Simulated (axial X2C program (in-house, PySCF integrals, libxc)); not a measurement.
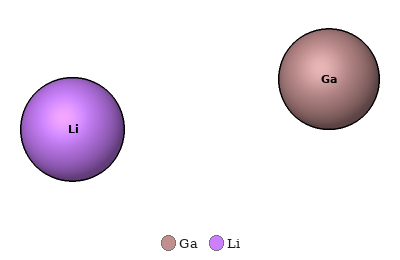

**Figure 1.** The molecule at the reference distance of 3.064 Å.

GaLi⁺: relativistic diatomic calculation

GaLi⁺, single determinant with M_S = 1/2 and |Λ| = 1 (not the lowest found). Computed at this level: PBE0, spin-free X2C-1e, Ga dyall-cv3z, Li dyall-cv3z (cores contracted) (axial X2C program (in-house, PySCF integrals, libxc)).

## Input file
```
{"zs": [31, 3], "q": 1, "bas": ["dyall-cv3z", "dyall-cv3z"], "levels": ["PBE0", "HF", "M06"], "cc": true, "r0": 2.57, "thr": -2.0, "nmax": 90, "npts": 10, "nst": 2, "ntry": 6}
```

The line is the task of a batch: nuclear charges, charge, bases, the levels to run, a first guess of the distance and further settings. This report covers PBE0 without spin-orbit coupling. The log is that of the reference distance 3.064 Å, started from orbitals converged before.

Hardware: 1 thread of Intel Xeon (Sapphire Rapids), 10 GiB of memory available, shared host.

The run was one of a batch that the task file lists, launched with:
```bash
python <driver script> task.json out
```

## Output
```
spin-free X2C-1e  PBE0
basis functions 149  fitting functions 811  grid points 5086
iter        total energy     max residual
   1      -1950.900003212     2.05e-05
   2      -1950.900003237     1.00e-05
   3      -1950.900003244     7.96e-06
   4      -1950.900003247     1.55e-06
   5      -1950.900003248     1.19e-06
converged
one-electron -2743.95406455  Coulomb 854.48701975  exact exchange -19.01126901  xc functional -58.48353037  nuclear repulsion 16.06184093
```

## The points of the curve

| R (Å) | E (hartree) | dipole (D; origin at the first atom, positive when the second is positive) | highest filled (eV) | lowest empty (eV) |
| --- | --- | --- | --- | --- |
| 2.666 | −1950.900678 | 9.06 | −8.83 | −8.04 |
| 2.788 | −1950.900887 | 9.75 | −8.67 | −7.96 |
| 2.880 | −1950.900734 | 10.28 | −8.55 | −7.90 |
| 2.972 | −1950.900423 | 10.81 | −8.43 | −7.83 |
| 3.064 | −1950.900003 | 11.35 | −8.32 | −7.76 |
| 3.171 | −1950.899432 | 11.99 | −8.19 | −7.68 |
| 3.279 | −1950.898837 | 12.62 | −8.06 | −7.59 |
| 3.416 | −1950.898065 | 13.45 | −7.91 | −7.49 |
| 3.585 | −1950.897196 | 14.46 | −7.72 | −7.37 |

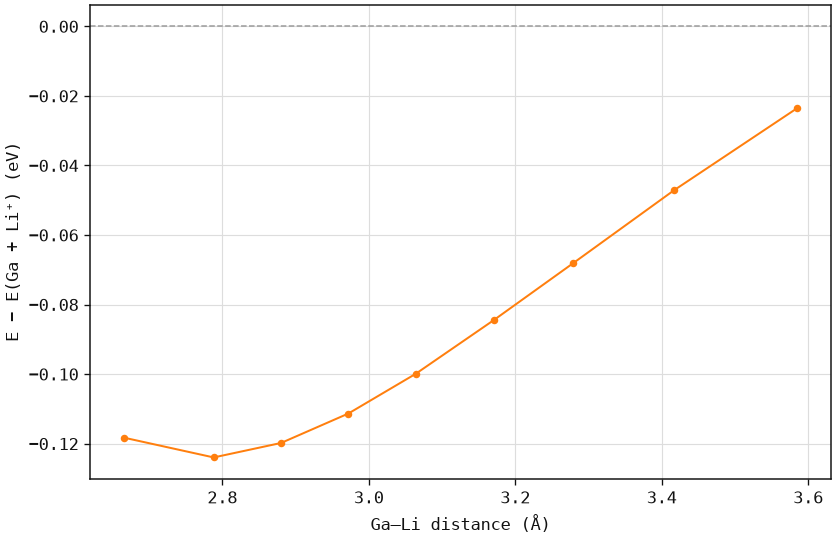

**Figure 2.** Energy at 9 bond lengths, for one set of occupations held fixed; the line joins the points. The lowest point is at 2.79 Å; the points are too few or too rough near it for spectroscopic constants. The lowest point lies 0.12 eV below Ga + Li⁺.

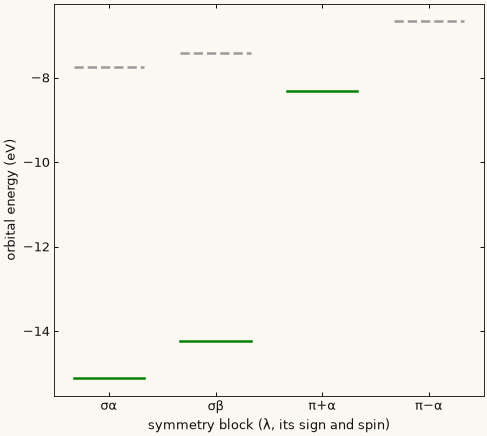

**Figure 3.** Orbital energies near the frontier at 3.06 Å, filled (solid) and empty (dashed); a label such as π−α means λ = −1 and α spin. The highest filled orbital (π+α; 86 % Ga p, 10 % Li p) lies at −8.32 eV, the lowest empty one (σα; 57 % Ga p, 31 % Li s) at −7.76 eV.

## Summary

```
                    quantity      value
                     outcome  converged
largest ⟨S²⟩ along the curve       0.75
                   wall time      4.7 s
```

## Notes

Caveats: 9 of the 10 points asked for were kept.
